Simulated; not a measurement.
| atom | x (Å) | y (Å) | z (Å) |
| --- | --- | --- | --- |
| S | -0.3562 | -0.1863 | -2.3949 |
| H | -0.0872 | 1.0010 | -1.8299 |
| H | 0.7108 | -0.7565 | -1.8139 |
| F | 0.9991 | -0.7417 | 0.9348 |
| C | -0.1194 | -0.0413 | 1.2389 |
| F | 0.0913 | 1.2561 | 0.9127 |
| H | -0.9464 | -0.4237 | 0.6364 |
| H | -0.2919 | -0.1077 | 2.3160 |

Geometry: PBE0-D4/def2-TZVP.

Theory: RKS PBE0-D4/def2-TZVPPD.

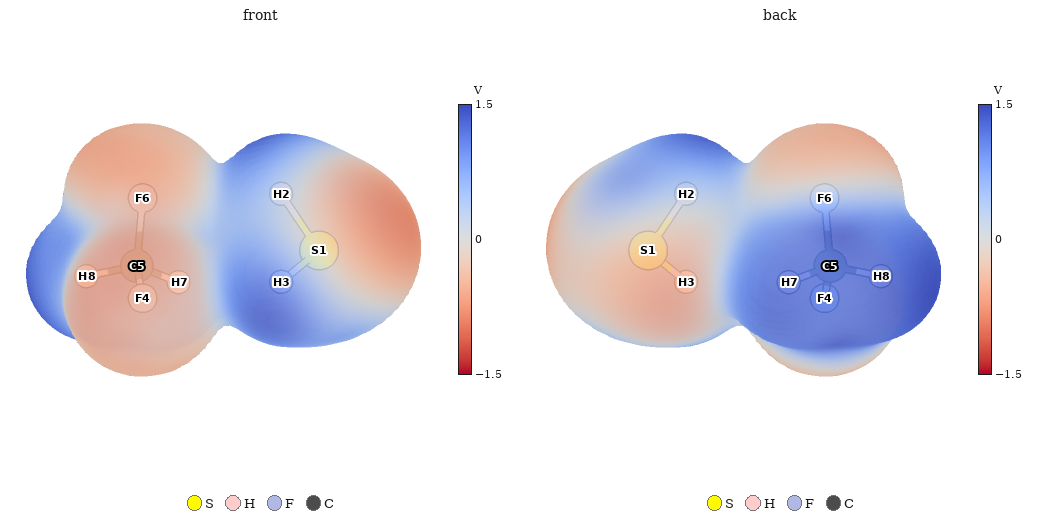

H2S···CH2F2 (SMILES S.FCF). The molecular electrostatic potential painted on the density surface at 0.002 e/bohr³, seen from the front and from behind; the colour scale runs from red (negative) to blue (positive).

Where is the surface potential most negative and most positive?

The most negative region (about −0.8 V) lies over S1, the most positive (about +1.4 V) over H8.

The PBE0-D4/def2-TZVPPD run behind this (8 atoms in its input) took 1.4 s of wall time on 4 threads of Intel Xeon Platinum 8581C. The host was shared with other jobs. The program was a development build.
